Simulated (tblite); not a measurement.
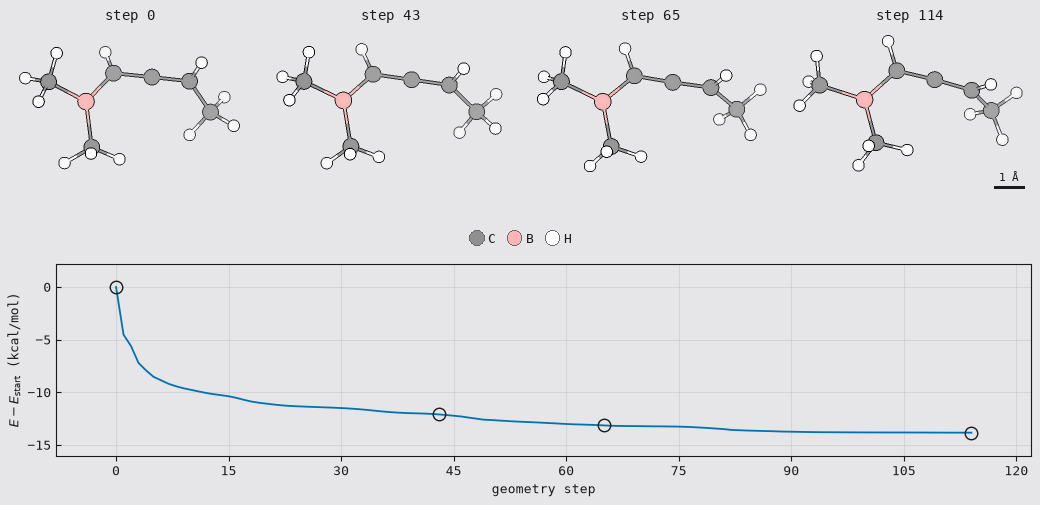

Frames of a relaxation of C₆H₁₁B, marked on the history of the run. The picture is a ball-and-stick view, seen at a tilt.

Method: GFN2-xTB geometry optimisation, gas phase (tblite). 

**What happens along the run?**

An H atom moves most after the best rigid fit: 1.14 Å. Largest moves by element: H 1.14 Å, C 0.64 Å, B 0.28 Å. Some distances before and after: C–H 1.144 → 1.090 Å, C–H 1.039 → 1.087 Å, C–H 1.115 → 1.091 Å, C–C 1.478 → 1.501 Å. Bond angles that change, for instance: C–C–H 127.5° → 115.9°, C–C–B 114.4° → 123.5°, C–C–C 115.7° → 124.5°. Groups turn about B–C by about 50°, C–C by about 25°. The energy falls by 13.8 kcal/mol in 114 geometry steps. From step 0 to 43: an H atom moves most (0.51 Å), energy −12.1 kcal/mol. From step 43 to 65: an H atom moves most (0.61 Å), energy −1.04 kcal/mol. From step 65 to 114: an H atom moves most (0.54 Å), energy −0.69 kcal/mol.

```csv
step,"E − E(0), kcal/mol"
0,0.00
1,-4.52
2,-5.61
3,-7.21
4,-7.92
5,-8.52
6,-8.86
7,-9.19
8,-9.42
9,-9.61
10,-9.76
15,-10.37
21,-11.15
26,-11.38
32,-11.58
37,-11.90
43,-12.09
48,-12.49
54,-12.79
59,-12.96
65,-13.13
70,-13.21
76,-13.28
81,-13.49
87,-13.68
92,-13.76
98,-13.80
103,-13.81
109,-13.82
114,-13.83
```

The GFN2-xTB geometry optimisation behind this (18 atoms in its input) took 0.67 s (wall time) on one thread of Arm Neoverse V1, with a peak memory of 0.18 GiB. The host was shared, so the time is rough.
